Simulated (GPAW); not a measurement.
**Screening of a field by 1T-SnCl2 monolayer**

Wanted: the out-of-plane polarisability of 1T-SnCl2 monolayer.

Program: GPAW 26.7.0. Level of theory: GPAW, PAW setups; layer in a repeated cell with vacuum, relaxation of atoms and in-plane cell, in the first sound run; inputs show where later runs differ. Results are calculated unless marked as measured.

## 1. Starting point

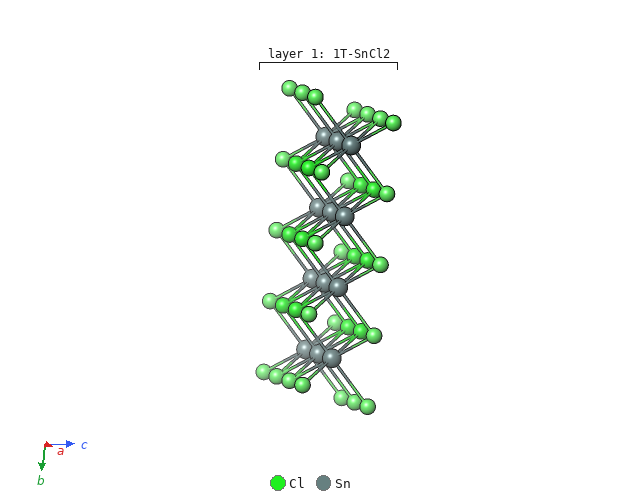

Start, viewed from the side, with the c axis across the page; chlorine green, tin teal. 2×3×1 cells are drawn. Some periodic images of atoms are drawn too.

The cell holds 3 atoms: 2 Cl and 1 Sn. Its edges and angles: a = 3.284 Å, b = 3.284 Å, c = 20.812 Å, α = 90.0°, β = 90.0°, γ = 120.0°. Vacuum lies along c.

Coordinates:

```cif
data_structure
_symmetry_space_group_name_H-M 'P 1'
_symmetry_Int_Tables_number 1
_cell_length_a 3.2842
_cell_length_b 3.2842
_cell_length_c 20.8119
_cell_angle_alpha 90.000
_cell_angle_beta 90.000
_cell_angle_gamma 120.000
_cell_volume 194.40
loop_
_atom_site_label
_atom_site_type_symbol
_atom_site_fract_x
_atom_site_fract_y
_atom_site_fract_z
_atom_site_occupancy
Cl1 Cl 0.66667 0.33333 0.43244 1
Sn2 Sn 0.00000 0.00000 0.50000 1
Cl3 Cl 0.33333 0.66667 0.56756 1
```

## 2. Relaxing the atoms

The atoms are relaxed first, since the surface dipole, and with it the work function, follows the positions of the outer layers.

Contents of run.py:

```python
import json
import numpy as np
from ase import Atoms
from ase.filters import FrechetCellFilter
from ase.optimize import BFGS
from gpaw import GPAW, PW

slab = Atoms(
    ['Cl', 'Sn', 'Cl'],
    positions=[
        [1.64208, 0.94805, 9.00000],
        [0.00000, 0.00000, 10.40597],
        [-0.00000, 1.89611, 11.81193]],
    cell=[[3.28415, 0.0, 0.0], [-1.64208, 2.84416, 0.0], [0.0, 0.0, 20.8119]],
    pbc=[True, True, True])

slab.calc = GPAW(mode=PW(600), xc='PBE', kpts={'size': (12, 12, 1), 'gamma': True},
                 occupations={'name': 'fermi-dirac', 'width': 0.05}, nbands='200%',
                 convergence={'density': 1e-05}, maxiter=200,
                 symmetry={'tolerance': 1e-3}, txt='slab.txt')
result = {}
# The in-plane cell is free; stress needs a cell that repeats along all three vectors
path = []
opt = BFGS(FrechetCellFilter(slab, mask=[1, 1, 0, 0, 0, 1]), maxstep=0.2)
opt.attach(lambda: path.append((slab.get_potential_energy(), slab.positions.tolist(), slab.get_forces().tolist())))
result['relaxed'] = bool(opt.run(fmax=0.02, steps=45))
result['path'] = path
result['cell'] = slab.cell.tolist()
print('in-plane lattice', slab.cell.cellpar().round(4)[[0, 1, 5]])
energy = slab.get_potential_energy()
fermi = slab.calc.get_fermi_level()
v = slab.calc.get_electrostatic_potential().mean((0, 1)) - fermi
n = slab.calc.get_pseudo_density().mean((0, 1))
L = slab.cell[2, 2]
z = np.arange(len(v)) * L / len(v)
low, high = slab.positions[:, 2].min(), slab.positions[:, 2].max()
below, above = np.interp([low - 6.8, high + 6.8], z, v)
slopes = [np.interp(x, z, np.gradient(v, z)) for x in (low - 6.8, high + 6.8)]
eps = np.array([[slab.calc.get_eigenvalues(k, s) for k in range(len(slab.calc.get_ibz_k_points()))]
                for s in range(slab.calc.get_number_of_spins())]) - fermi
top, bottom = eps[eps < 0].max(), eps[eps > 0].min()
dipole = slab.get_dipole_moment()[2]
print(f'energy {energy:.4f} eV, Fermi level {fermi:.4f} eV, dipole {dipole:.5f} e A')
print(f'potential 6.8 A off the faces, from the Fermi level: lower {below:.4f} eV, upper {above:.4f} eV')
print(f'slope of the potential there: lower {slopes[0]:.5f}, upper {slopes[1]:.5f} eV/A')
print(f'nearest levels on the mesh: {top:.4f} and {bottom:.4f} eV')
print('magnetic moment', round(slab.get_magnetic_moment(), 3))
result.update(energy=energy, fermi=fermi, dipole=dipole, below=below, above=above, slopes=slopes, edges=[top, bottom],
              z=z.tolist(), v=v.tolist(), n=n.tolist(), positions=slab.positions.tolist(),
              forces=slab.get_forces(apply_constraint=False).tolist(), moments=slab.get_magnetic_moments().tolist())
json.dump(result, open('result.json', 'w'))
```

Run with:

```sh
$ OMP_NUM_THREADS=1 OPENBLAS_NUM_THREADS=1 python run.py
```

The program printed:

```text
Step          Energy          fmax
BFGS:    0       -4.494136        8.343582
BFGS:    1       -7.396750        5.373477
BFGS:    2       -9.806382        2.093710
BFGS:    3      -10.254237        0.988453
BFGS:    4      -10.348609        0.486453
BFGS:    5      -10.367748        0.462470
BFGS:    6      -10.388078        0.551264
BFGS:    7      -10.429691        0.617460
BFGS:    8      -10.488444        0.576942
BFGS:    9      -10.553215        0.391422
BFGS:   10      -10.593550        0.140443
BFGS:   11      -10.597890        0.008522
in-plane lattice [  4.2888   4.2888 120.    ]
energy -10.5979 eV, Fermi level -3.3548 eV, dipole 0.00035 e A
potential 6.8 A off the faces, from the Fermi level: lower 5.6795 eV, upper 5.6787 eV
slope of the potential there: lower 0.00020, upper 0.00020 eV/A
nearest levels on the mesh: -1.0908 and 1.2731 eV
magnetic moment 0.0
```

Wall time 18 min (1 thread of Arm Neoverse V1, shared host); peak memory 0.68 GiB.

Numbers from this step:

```
dipole along the normal                    : 3.48e-4 e·Å
levels nearest the Fermi level on the mesh : -1.091, 1.273 eV from the Fermi level
```

Electrostatic potential energy of an electron (without an applied field's), less the Fermi level, planar mean against z:

| z (Å) | electrostatic potential energy of an electron (without an applied field's), less the Fermi level, planar mean (eV) |
| --- | --- |
| 0 | 5.68 |
| 2 | 5.68 |
| 4 | 5.68 |
| 6 | 5.68 |
| 8 | 4.27 |
| 10 | -6.53 |
| 12 | -7.66 |
| 14 | 5.65 |
| 16 | 5.68 |
| 18 | 5.68 |
| 20 | 5.68 |

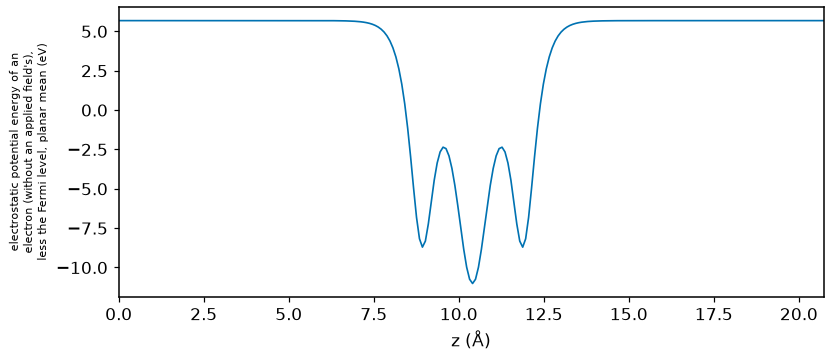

Electrostatic potential energy of an electron (without an applied field's), less the Fermi level, planar mean, plotted against z.

Table of pseudo valence density, planar mean by z:

| z (Å) | pseudo valence density, planar mean (e/Å³) |
| --- | --- |
| 4 | 0 |
| 6 | 1.2e-4 |
| 8 | 0.0854 |
| 10 | 0.474 |
| 12 | 0.292 |
| 14 | 0.00169 |
| 16 | 2.7e-6 |

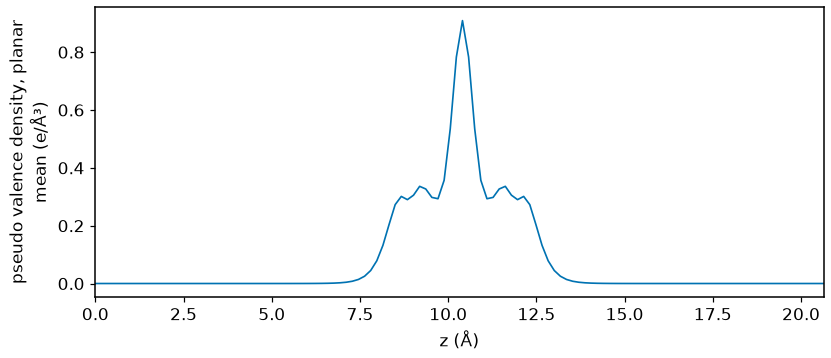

Pseudo valence density, planar mean, plotted against z.

The relaxation lowered the energy of the cell by 6.10 eV (energies extrapolated to zero smearing; the optimiser's log prints free energies). The largest force left on a free atom is 0.0012 eV/Å.

## 3. Plane waves, PBE

With the geometry fixed, the planar mean of the potential gives the vacuum level on each side.

This step: GPAW, PAW setups; slab in vacuum (GPAW 26.7.0).

The cell differs from the one that the last finished run ended in (c 20.812 → 20.980 Å).

Edit run.py of step 2 so:

```diff
@@ -3,4 +3,2 @@
 from ase import Atoms
-from ase.filters import FrechetCellFilter
-from ase.optimize import BFGS
 from gpaw import GPAW, PW
@@ -10,21 +8,14 @@
     positions=[
-        [1.64208, 0.94805, 9.00000],
-        [0.00000, 0.00000, 10.40597],
-        [-0.00000, 1.89611, 11.81193]],
-    cell=[[3.28415, 0.0, 0.0], [-1.64208, 2.84416, 0.0], [0.0, 0.0, 20.8119]],
-    pbc=[True, True, True])
+        [2.14439, 1.23806, 9.00000],
+        [0.00000, 0.00000, 10.49012],
+        [0.00000, 2.47612, 11.98023]],
+    cell=[[4.28876, 0.0, 0.0], [-2.14439, 3.71418, 0.0], [0.0, 0.0, 20.9802]],
+    pbc=[True, True, False])
 
-slab.calc = GPAW(mode=PW(600), xc='PBE', kpts={'size': (12, 12, 1), 'gamma': True},
+slab.calc = GPAW(mode=PW(400), xc='PBE', kpts={'size': (12, 12, 1), 'gamma': True},
                  occupations={'name': 'fermi-dirac', 'width': 0.05}, nbands='200%',
                  convergence={'density': 1e-05}, maxiter=200,
+                 poissonsolver={'dipolelayer': 'xy'},
                  symmetry={'tolerance': 1e-3}, txt='slab.txt')
 result = {}
-# The in-plane cell is free; stress needs a cell that repeats along all three vectors
-path = []
-opt = BFGS(FrechetCellFilter(slab, mask=[1, 1, 0, 0, 0, 1]), maxstep=0.2)
-opt.attach(lambda: path.append((slab.get_potential_energy(), slab.positions.tolist(), slab.get_forces().tolist())))
-result['relaxed'] = bool(opt.run(fmax=0.02, steps=45))
-result['path'] = path
-result['cell'] = slab.cell.tolist()
-print('in-plane lattice', slab.cell.cellpar().round(4)[[0, 1, 5]])
 energy = slab.get_potential_energy()
```

The program printed:

```text
energy -10.4205 eV, Fermi level -3.0690 eV, dipole 0.00026 e A
potential 6.8 A off the faces, from the Fermi level: lower 5.3772 eV, upper 5.3731 eV
slope of the potential there: lower 0.00001, upper -0.00001 eV/A
nearest levels on the mesh: -1.3984 and 0.9699 eV
magnetic moment 0.0
```

Elapsed: 45 s, on 1 thread; peak memory 0.26 GiB.

Numbers from this step:

| Property | Result |
| --- | --- |
| dipole along the normal | 2.64e-4 e·Å |
| levels nearest the Fermi level on the mesh | -1.398, 0.9699 eV from the Fermi level |
| upper work function | 5.373 eV |
| lower work function | 5.377 eV |
| upper ionisation energy | 6.772 eV |

The electrostatic potential energy of an electron (without an applied field's), less the Fermi level, planar mean by z:

| z (Å) | electrostatic potential energy of an electron (without an applied field's), less the Fermi level, planar mean (eV) |
| --- | --- |
| 0 | 5.38 |
| 1 | 5.38 |
| 2 | 5.38 |
| 3 | 5.38 |
| 4 | 5.38 |
| 5 | 5.38 |
| 6 | 5.38 |
| 7 | 5.34 |
| 8 | 4.31 |
| 9 | -8.93 |
| 10 | -5.56 |
| 11 | -5.27 |
| 12 | -8.84 |
| 13 | 4.37 |
| 14 | 5.34 |
| 15 | 5.37 |
| 16 | 5.37 |
| 17 | 5.37 |
| 18 | 5.37 |
| 19 | 5.37 |
| 20 | 5.37 |

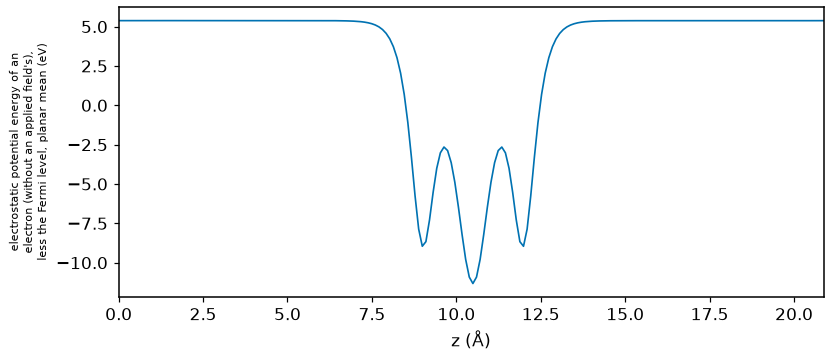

Electrostatic potential energy of an electron (without an applied field's), less the Fermi level, planar mean against z.

Table of pseudo valence density, planar mean by z:

| z (Å) | pseudo valence density, planar mean (e/Å³) |
| --- | --- |
| 6 | 8.7e-5 |
| 7 | 0.00241 |
| 8 | 0.0678 |
| 9 | 0.291 |
| 10 | 0.397 |
| 11 | 0.385 |
| 12 | 0.290 |
| 13 | 0.0633 |
| 14 | 0.00227 |
| 15 | 8.2e-5 |

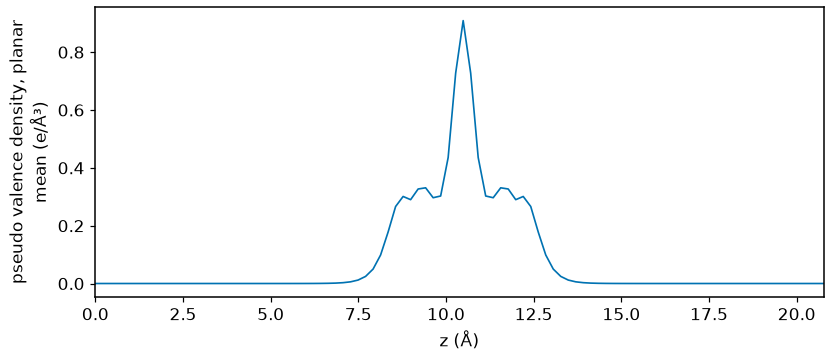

Pseudo valence density, planar mean against z.

The layer is gapped, so the Fermi level lies somewhere inside the gap, set by smearing and numerics, and these work functions are no property of the material; the band edges below the vacuum level are. The potential is flat to 1.3e-5 eV/Å where it is read, so the vacuum is wide enough.

## 4. Field on

A uniform field along the normal polarises the slab; the atoms stay fixed, so this is the electronic response alone.

Edit run.py of step 3 so:

```diff
@@ -4,2 +4,3 @@
 from gpaw import GPAW, PW
+from gpaw.external import ConstantElectricField
 
@@ -18,2 +19,3 @@
                  poissonsolver={'dipolelayer': 'xy'},
+                 external=ConstantElectricField(-0.2, [0, 0, 1]),
                  symmetry={'tolerance': 1e-3}, txt='slab.txt')
```

The program printed:

```text
energy -10.4277 eV, Fermi level -3.0729 eV, dipole -0.07144 e A
potential 6.8 A off the faces, from the Fermi level: lower 4.9738 eV, upper 5.7853 eV
slope of the potential there: lower -0.00000, upper 0.00000 eV/A
nearest levels on the mesh: -1.3958 and 0.9719 eV
magnetic moment 0.0
```

The job ended after 2.6 min (1 thread; peak memory 0.52 GiB).

This step gave:

- dipole along the normal: -0.07144 e·Å
- levels nearest the Fermi level on the mesh: -1.396, 0.9719 eV from the Fermi level
- potential below the slab, the applied field's own ramp left out: 4.974 eV from the Fermi level
- potential above the slab, the applied field's own ramp left out: 5.785 eV from the Fermi level

Electrostatic potential energy of an electron (without an applied field's), less the Fermi level, planar mean against z:

| z (Å) | electrostatic potential energy of an electron (without an applied field's), less the Fermi level, planar mean (eV) |
| --- | --- |
| 0 | 5.38 |
| 2 | 4.97 |
| 4 | 4.97 |
| 6 | 4.97 |
| 8 | 3.94 |
| 10 | -5.64 |
| 12 | -8.58 |
| 14 | 5.74 |
| 16 | 5.79 |
| 18 | 5.79 |
| 20 | 5.79 |

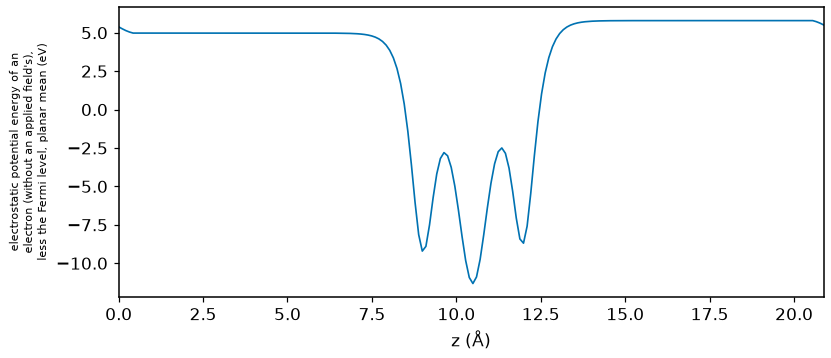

Electrostatic potential energy of an electron (without an applied field's), less the Fermi level, planar mean against z.

Force by atom:

| atom | x (eV/Å) | y (eV/Å) | z (eV/Å) | size |
| --- | --- | --- | --- | --- |
| Cl1 | 0.000 | 0.000 | 0.052 | 0.052 |
| Sn2 | 0.000 | 0.000 | -0.105 | 0.105 |
| Cl3 | 0.000 | 0.000 | 0.053 | 0.053 |

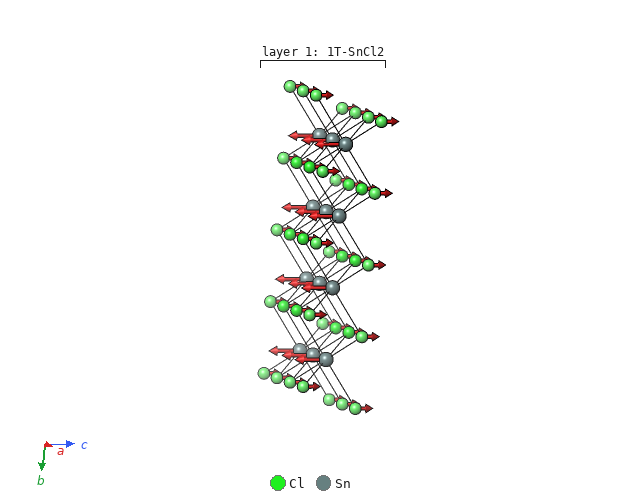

Force as arrows, the longest 0.105 eV/Å. 2×3×1 cells are drawn. Some periodic images of atoms are drawn too.

The dipole is now -0.0714 e Å, against 2.6e-4 in the run without a field.

## 5. Field on

Edit run.py of step 4 so:

```diff
@@ -19,3 +19,3 @@
                  poissonsolver={'dipolelayer': 'xy'},
-                 external=ConstantElectricField(-0.2, [0, 0, 1]),
+                 external=ConstantElectricField(-0.1, [0, 0, 1]),
                  symmetry={'tolerance': 1e-3}, txt='slab.txt')
```

The program printed:

```text
energy -10.4223 eV, Fermi level -3.0734 eV, dipole -0.03571 e A
potential 6.8 A off the faces, from the Fermi level: lower 5.1770 eV, upper 5.5826 eV
slope of the potential there: lower -0.00000, upper 0.00000 eV/A
nearest levels on the mesh: -1.3944 and 0.9738 eV
magnetic moment 0.0
```

Elapsed: 2.4 min, on 1 thread; peak memory 0.52 GiB.

This step gave:

```yaml
dipole_along_the_normal: -0.03571 e·Å
levels_nearest_the_fermi_level_on_the_mesh: -1.394, 0.9738 eV from the Fermi level
potential_below_the_slab_the_applied_field_s_own_ramp_left_out: 5.177 eV from the Fermi level
potential_above_the_slab_the_applied_field_s_own_ramp_left_out: 5.583 eV from the Fermi level
```

The electrostatic potential energy of an electron (without an applied field's), less the Fermi level, planar mean by z:

| z (Å) | electrostatic potential energy of an electron (without an applied field's), less the Fermi level, planar mean (eV) |
| --- | --- |
| 0 | 5.38 |
| 2 | 5.18 |
| 4 | 5.18 |
| 6 | 5.18 |
| 8 | 4.13 |
| 10 | -5.60 |
| 12 | -8.71 |
| 14 | 5.54 |
| 16 | 5.58 |
| 18 | 5.58 |
| 20 | 5.58 |

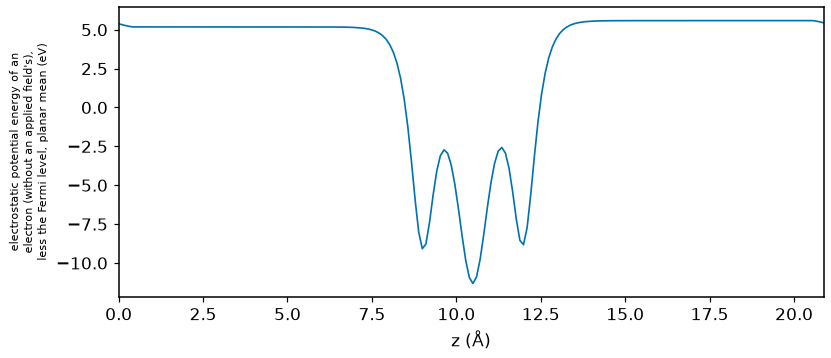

Electrostatic potential energy of an electron (without an applied field's), less the Fermi level, planar mean against z.

Force by atom:

| atom | x (eV/Å) | y (eV/Å) | z (eV/Å) | size |
| --- | --- | --- | --- | --- |
| Cl1 | 0.0000 | 0.0000 | 0.0264 | 0.0264 |
| Sn2 | 0.0000 | 0.0000 | -0.0522 | 0.0522 |
| Cl3 | 0.0000 | 0.0000 | 0.0245 | 0.0245 |

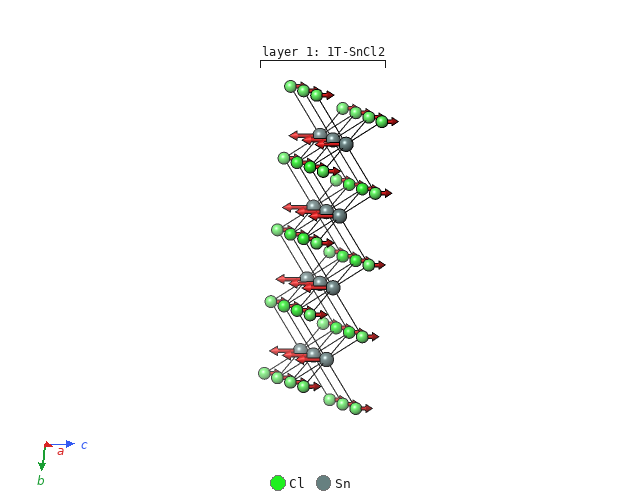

Force as arrows, the longest 0.0522 eV/Å. 2×3×1 cells are drawn. Some periodic images of atoms are drawn too.

The dipole is now -0.0357 e Å, against 2.6e-4 in the run without a field.

## 6. In a field

Edit run.py of step 5 so:

```diff
@@ -19,3 +19,3 @@
                  poissonsolver={'dipolelayer': 'xy'},
-                 external=ConstantElectricField(-0.1, [0, 0, 1]),
+                 external=ConstantElectricField(-0.05, [0, 0, 1]),
                  symmetry={'tolerance': 1e-3}, txt='slab.txt')
```

The program printed:

```text
energy -10.4210 eV, Fermi level -3.0736 eV, dipole -0.01785 e A
potential 6.8 A off the faces, from the Fermi level: lower 5.2784 eV, upper 5.4813 eV
slope of the potential there: lower -0.00000, upper 0.00000 eV/A
nearest levels on the mesh: -1.3941 and 0.9742 eV
magnetic moment 0.0
```

The job ended after 2.4 min (1 thread; peak memory 0.52 GiB).

## 7. Field on

Edit run.py of step 6 so:

```diff
@@ -19,3 +19,3 @@
                  poissonsolver={'dipolelayer': 'xy'},
-                 external=ConstantElectricField(-0.05, [0, 0, 1]),
+                 external=ConstantElectricField(0.05, [0, 0, 1]),
                  symmetry={'tolerance': 1e-3}, txt='slab.txt')
```

The program printed:

```text
energy -10.4210 eV, Fermi level -3.0735 eV, dipole 0.01786 e A
potential 6.8 A off the faces, from the Fermi level: lower 5.4813 eV, upper 5.2784 eV
slope of the potential there: lower -0.00000, upper 0.00000 eV/A
nearest levels on the mesh: -1.3941 and 0.9742 eV
magnetic moment 0.0
```

Wall time 2.4 min (1 thread); peak memory 0.52 GiB.

Electrostatic potential energy of an electron (without an applied field's), less the Fermi level, planar mean against z:

| z (Å) | electrostatic potential energy of an electron (without an applied field's), less the Fermi level, planar mean (eV) |
| --- | --- |
| 0 | 5.38 |
| 1 | 5.48 |
| 2 | 5.48 |
| 3 | 5.48 |
| 4 | 5.48 |
| 5 | 5.48 |
| 6 | 5.48 |
| 7 | 5.44 |
| 8 | 4.40 |
| 9 | -8.87 |
| 10 | -5.53 |
| 11 | -5.28 |
| 12 | -8.90 |
| 13 | 4.28 |
| 14 | 5.24 |
| 15 | 5.28 |
| 16 | 5.28 |
| 17 | 5.28 |
| 18 | 5.28 |
| 19 | 5.28 |
| 20 | 5.28 |

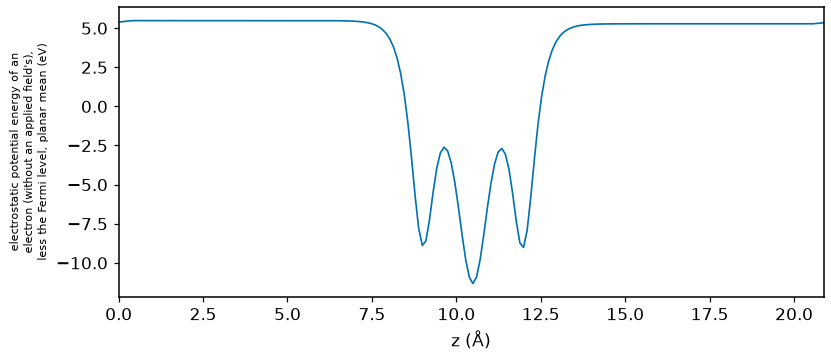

Electrostatic potential energy of an electron (without an applied field's), less the Fermi level, planar mean, plotted against z.

(Continued in part 2 of 2.)

[Logs are printed without paths, hosts, clocks, repeated set-up lines and the standing remarks that a program may print on its own settings, such as how far it seeks lower states.]

[Hosts, paths, dates, database ids (printed as entryN), source tags and the programs' standing remarks are cut or masked in the printed files.]
